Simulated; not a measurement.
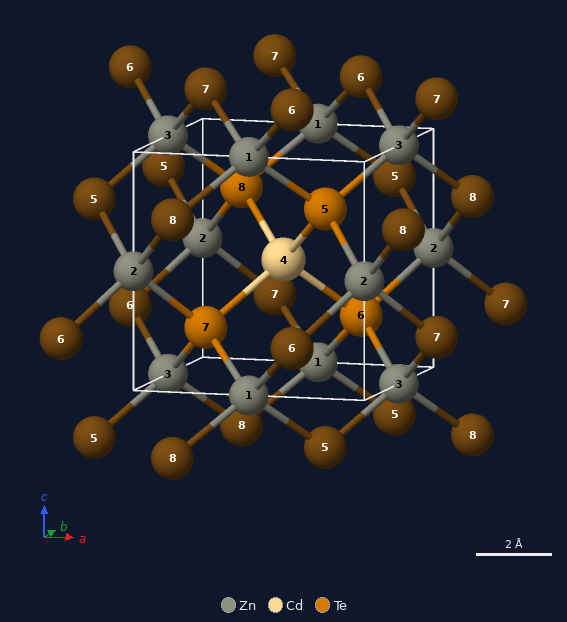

**Figure 1.** The structure (ball-and-stick view of the cell of the calculation, seen slightly off an axis; neighbours outside the cell are drawn fainter; atoms are numbered from 1 in the order of the input). An atom can appear more than once, as a periodic image.

Single-point calculation, with input and output: Zn₃CdTe₄

Zn₃CdTe₄ (P-43m, 8 atoms in the cell), computed with DFT, PBE, dispersion d4, plane waves, PAW, no spin polarisation.

The structure was made by a generator, so it may or may not be a known phase. Figures and captions count atoms from 1; the log counts them from 0 in places.

### Input file
```yaml
crystal:
  lattice:
    - [6.4905287371, 0.0, 0.0]
    - [0.0, 6.4905287371, 0.0]
    - [0.0, 0.0, 6.4905287371]
  atoms:
    - { symbol: Zn, position: [0.5, 0.0, 0.0] }
    - { symbol: Zn, position: [0.0, 0.0, 0.5] }
    - { symbol: Zn, position: [0.0, 0.5, 0.0] }
    - { symbol: Cd, position: [0.5, 0.5, 0.5] }
    - { symbol: Te, position: [0.7589854279, 0.2410145721, 0.7589854279] }
    - { symbol: Te, position: [0.7589854279, 0.7589854279, 0.2410145721] }
    - { symbol: Te, position: [0.2410145721, 0.2410145721, 0.2410145721] }
    - { symbol: Te, position: [0.2410145721, 0.7589854279, 0.7589854279] }
basis:
  ecutwfc: 420
kpoints:
  mp_grid: { grid: [4, 4, 4] }
hamiltonian:
  xc: pbe
  dispersion: d4
scf:
  occupations: { method: gaussian, width: 0.02 }
  algorithm: density_mixing
output:
  forces: true
  eigenvalues: true
  stress: true
```

Hardware: 4 threads of Arm Neoverse V1, 24 GiB of memory available, shared host.

Run as:
```bash
dft run input.yaml --threads 4 --pin off --max-ram 8192MiB --backend cpu --events-out ev --progress --plain --runs-dir out
```

### The program's output
```
Engine: dft, aarch64-unknown-linux-gnu
Pseudopotentials: kind: paw
Pseudopotential: Zn, paw, valence charge 12, recommended cutoff 420 eV (normal), Zn.paw
Pseudopotential: Cd, paw, valence charge 20, recommended cutoff 420 eV (normal), Cd.paw
Pseudopotential: Te, paw, valence charge 16, recommended cutoff 420 eV (normal), Te.paw
Functional definition: PBE
  parameter kappa = 0.804
  parameter beta = 0.06672455060314922
  exchange = pbe_x(kappa = kappa, mu = beta*pi^2/3)
  correlation = pbe_c(beta = beta)
Crystal: 8 atoms, lattice volume = 273.426 Å³
Basis set: ecut = 420 eV, 5377 PW (Γ), exchange–correlation on 90×90×90 points (8 copies of the dense FFT grid, shifted against one another)
Bands: 72, of which v1, the nominal top of the filled ones, is band 60 counted from 1 (59 counted from 0)
Symmetry: 24 space group operations
Space group: P-43m (ITA 215), of the structure as read, at distance tolerance 6.5e-5 Å
k-points: 10 of 64 (time reversal used)
Non-local potential: Zn, projectors of the file, l = 0: 2, l = 1: 2, l = 2: 3, l = 3: 1
Non-local potential: Cd, projectors of the file, l = 0: 3, l = 1: 2, l = 2: 2, l = 3: 1
Non-local potential: Te, projectors of the file, l = 0: 2, l = 1: 2, l = 2: 2, l = 3: 2
PAW form: soft (Blöchl's): semilocal exchange-correlation on the pseudo side does not see the compensation charge
PAW one-centre angular grid: Zn, 590 points (default); XC on 64 Gauss nodes
PAW one-centre angular grid: Cd, 590 points (default); XC on 64 Gauss nodes
PAW one-centre angular grid: Te, 590 points (default); XC on 64 Gauss nodes
Initial density: superposition of atomic densities (neutral atoms: chi_scale 0, normalization atom), corrected by the library's trained network
Initial wavefunctions: pseudopotential atomic-orbital guess
Functional: x = pbe(κ = 0.804, μ = 0.2195149727645171), c = pbe(β = 0.06672455060314922)
SCF iter   1: F=—  HF=-46137.183619 eV  |F-HF|=—  |Δ(HF+E_count)|=         —  Δρ=1.27e-3  dr2=1.03e-2  ethr=1.77e-3  ⟨swp⟩=7.3  Hψ=2734  notcnv=0  defer=3
preconditioner: auto → Resta (q_TF=auto, 2.378 Å⁻¹)  ε∞=4.7  [insulator: Δε(μ)=0.503 eV  Ē_g=9.850 eV  σ=0.020 eV  W_gap=1.00  n_scr=80 (ndim 8)  ℏωp=19.1 eV  f_vac=0.169  D(μ)=0.00/eV (n_scr^D=0)  ε∞_Penn≈4.7]
SCF iter   2: F=—  HF=-46137.183420 eV  |F-HF|=—  |Δ(HF+E_count)|=   1.99e-4  Δρ=8.40e-4  dr2=3.30e-3  ethr=8.55e-6  ⟨swp⟩=2.1  Hψ=1244  notcnv=0  defer=67
SCF iter   3: F=—  HF=-46137.183847 eV  |F-HF|=—  |Δ(HF+E_count)|=   4.27e-4  Δρ=7.96e-4  dr2=9.53e-4  ethr=2.75e-6  ⟨swp⟩=2.0  Hψ=1065  notcnv=0  defer=37
automatic band count: iteration 3 solves 69 bands in place of 72: the levels show a gap, and the empty bands left out lie too high to hold charge; the band table lists the bands solved (type scf.n_extra_bands for more)
SCF iter   4: F=—  HF=-46137.183275 eV  |F-HF|=—  |Δ(HF+E_count)|=   5.72e-4  Δρ=1.47e-4  dr2=1.05e-4  ethr=7.94e-7  ⟨swp⟩=2.0  Hψ=920  notcnv=0  defer=37
SCF iter   5: F=—  HF=-46137.183319 eV  |F-HF|=—  |Δ(HF+E_count)|=   4.38e-5  Δρ=7.35e-5  dr2=3.51e-5  ethr=8.78e-8  ⟨swp⟩=2.1  Hψ=1021  notcnv=0  defer=37
SCF iter   6: F=—  HF=-46137.183262 eV  |F-HF|=—  |Δ(HF+E_count)|=   5.68e-5  Δρ=4.50e-5  dr2=9.27e-6  ethr=2.93e-8  ⟨swp⟩=2.0  Hψ=1013  notcnv=0  defer=37
SCF iter   7: F=—  HF=-46137.183273 eV  |F-HF|=—  |Δ(HF+E_count)|=   1.15e-5  Δρ=1.20e-5  dr2=7.09e-7  ethr=7.73e-9  ⟨swp⟩=2.0  Hψ=1243  notcnv=0  defer=37
SCF iter   8: F=-46137.183275 eV  HF=-46137.183275 eV  |F-HF|=5.62e-8  |Δ(HF+E_count)|=   1.38e-6  Δρ=4.80e-6  dr2=5.80e-8  ethr=8.33e-11  ⟨swp⟩=8.5  Hψ=3332  notcnv=0
SCF 1 converged in 8 iterations: F = -46137.183275 eV  dr2 = 5.80e-8
  greatest PAW one-centre occupation: 1.000 electrons in one spin orbital (limit 2), on the Cd atom at site 3 (counted from 0), in its partial waves of l = 0
```

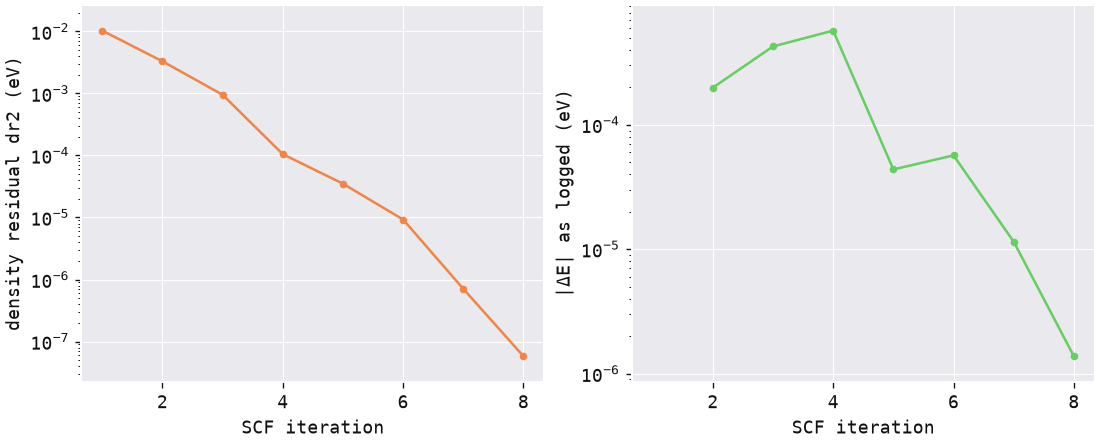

**Figure 2.** Convergence of the self-consistent field: density residual dr2 and size of the energy change against the SCF iteration. The residual falls at every step.

```
SCF converged after 8 iterations
Free energy (F): -46137.183275 eV
Harris-Foulkes:  -46137.183275 eV  (|F-HF|=5.62e-8)
Internal energy: -46137.183275 eV  (E = F + TS)
E sigma→0 (E₀):  -46137.183275 eV
Fermi energy:    5.648057 eV
--- Per-component energies (eV) ---
  E_band       = -1771.376868
  E_kinetic    = 1610.500170
  E_local      = -16258.733948  (includes V_loc(G=0)·N_el)
  E_nonlocal   = 636.711748
  E_hartree    = 8142.154535
  E_xc         = -1078.441326
  E_vxc        = -784.505811  (∫ρ·V_xc dr)
  E_paw        = -28221.117134  (= ΣΔE_a)
  E_vpaw       = -3259.644767  (= ΣTr[D̂ρ^β])
  E_aug_tail   = -0.001806  (compensation charges beyond the density's cutoff)
  E_ewald      = -10965.843513
  E_disp       = -2.412001  (pairwise vdW)
  E_smearing   = -0.000000  (= −TS)
  E_closure    = -0.000000  (closes the sum)
  Σ components = -46137.183275   (vs F -46137.183275, Δ=0.00e0)
--- Forces (eV/Å), atoms counted from 1 ---
  atom   1  Zn     0.00000000     0.00000000    -0.00000000
  atom   2  Zn     0.00000000    -0.00000000    -0.00000000
  atom   3  Zn     0.00000000     0.00000000     0.00000000
  atom   4  Cd     0.00000000     0.00000000     0.00000000
  atom   5  Te     0.00208550    -0.00208550     0.00208550
  atom   6  Te     0.00208550     0.00208550    -0.00208550
  atom   7  Te    -0.00208550    -0.00208550    -0.00208550
  atom   8  Te    -0.00208550     0.00208550     0.00208550
  max |Σ_I F_I| component: 1.31e-16 eV/Å
--- Stress (GPa, compression-positive) ---
       -4.714683       0.000000       0.000000
       -0.000000      -4.714683      -0.000000
        0.000000      -0.000000      -4.714683
  P = ⅓ Tr σ = -4.7147 GPa (-47.147 kbar)
--- Band table (eV; the first three rows and the last of 10) ---
  k-point 0: bands = ["-96.5074", "-57.5688", "-57.5688", "-57.5688", "-30.5227", "-30.5227", "-30.5222", "-30.5222", "-30.5222", "-30.5217", "-30.5217", "-30.5217", "-30.5134", "-30.5126", "-30.5126", "-30.5126", "-30.5120", "-30.5120", "-30.5120", "-30.5120", "-30.5120", "-30.5114", "-30.5114", "-30.5114", "-5.4743", "-4.7430", "-4.7430", "-4.7430", "-2.4047", "-2.4047", "-2.3845", "-2.3845", "-2.3845", "-1.0558", "-1.0558", "-1.0558", "-1.0110", "-0.9956", "-0.9956", "-0.9956", "-0.9782", "-0.9782", "-0.9234", "-0.9219", "-0.9219", "-0.8277", "-0.8277", "-0.8277", "1.0737", "1.0737", "1.4808", "3.7181", "3.7181", "3.7181", "3.7670", "3.7670", "3.7670", "5.3856", "5.3856", "5.3856", "5.9097", "7.6131", "7.9069", "7.9069", "8.1651", "8.1651", "8.1651", "9.9602", "9.9602"]
  k-point 1: bands = ["-96.5074", "-57.5688", "-57.5688", "-57.5688", "-30.5226", "-30.5226", "-30.5223", "-30.5222", "-30.5222", "-30.5218", "-30.5217", "-30.5217", "-30.5133", "-30.5127", "-30.5126", "-30.5126", "-30.5120", "-30.5120", "-30.5120", "-30.5120", "-30.5120", "-30.5115", "-30.5115", "-30.5115", "-5.3816", "-4.8571", "-4.7425", "-4.7425", "-2.4139", "-2.4033", "-2.3985", "-2.3827", "-2.3827", "-1.0523", "-1.0523", "-1.0505", "-1.0081", "-1.0081", "-1.0031", "-0.9973", "-0.9813", "-0.9628", "-0.9298", "-0.9277", "-0.9219", "-0.8948", "-0.8114", "-0.8114", "1.1198", "1.3239", "1.7486", "3.4524", "3.4968", "3.5737", "3.5737", "3.9377", "3.9377", "4.0950", "5.0726", "5.0726", "7.1972", "7.8647", "8.2901", "8.5074", "8.5750", "8.8246", "8.8246", "9.4147", "10.5060"]
  k-point 2: bands = ["-96.5074", "-57.5688", "-57.5688", "-57.5688", "-30.5225", "-30.5224", "-30.5223", "-30.5221", "-30.5221", "-30.5220", "-30.5218", "-30.5218", "-30.5131", "-30.5130", "-30.5126", "-30.5126", "-30.5120", "-30.5120", "-30.5119", "-30.5119", "-30.5119", "-30.5116", "-30.5116", "-30.5116", "-5.1948", "-5.0654", "-4.7420", "-4.7420", "-2.4358", "-2.4018", "-2.3982", "-2.3810", "-2.3810", "-1.0446", "-1.0446", "-1.0278", "-1.0241", "-1.0241", "-1.0163", "-1.0071", "-0.9707", "-0.9431", "-0.9428", "-0.9410", "-0.9400", "-0.9219", "-0.7957", "-0.7957", "1.1713", "1.4862", "2.6658", "2.7548", "3.2171", "3.2930", "3.4363", "3.4363", "4.3392", "4.3392", "4.5503", "4.5503", "7.8658", "8.1867", "8.8043", "8.9130", "9.3059", "9.3409", "10.1949", "10.1949", "10.8769"]
  k-point 9: bands = ["-96.5074", "-57.5688", "-57.5688", "-57.5688", "-30.5223", "-30.5223", "-30.5223", "-30.5222", "-30.5222", "-30.5222", "-30.5218", "-30.5218", "-30.5130", "-30.5128", "-30.5128", "-30.5128", "-30.5121", "-30.5121", "-30.5119", "-30.5119", "-30.5119", "-30.5115", "-30.5115", "-30.5115", "-4.9447", "-4.9447", "-4.9447", "-4.8796", "-2.3956", "-2.3956", "-2.3899", "-2.3899", "-2.3899", "-1.0569", "-1.0569", "-1.0569", "-1.0311", "-1.0311", "-0.9412", "-0.9412", "-0.9412", "-0.9336", "-0.9336", "-0.9336", "-0.8792", "-0.8792", "-0.8792", "-0.8383", "1.1297", "1.1297", "1.1297", "1.3631", "4.5640", "4.5640", "4.6825", "4.6825", "4.6825", "4.8442", "4.8442", "4.8442", "6.9415", "6.9415", "6.9415", "7.1455", "10.3984", "10.3984", "10.3984", "10.5996", "10.5996"]
```

### Results in brief

- outcome: converged
- space group (tolerance 0.01 Å): P-43m (215)
- electrons treated: 120
- free energy: −46137.1833 eV
- Fermi energy: 5.648 eV
- gap on the k-point mesh: 0.52 eV
- pressure: −4.71 GPa
- largest force (length of the vector): 0.004 eV/Å
- wall time: 5.3 s (CPU time 20 s)
- peak memory: 0.78 GiB

Settings chosen away from the usual ones: hamiltonian.dispersion set to d4; scf.algorithm set to density_mixing.
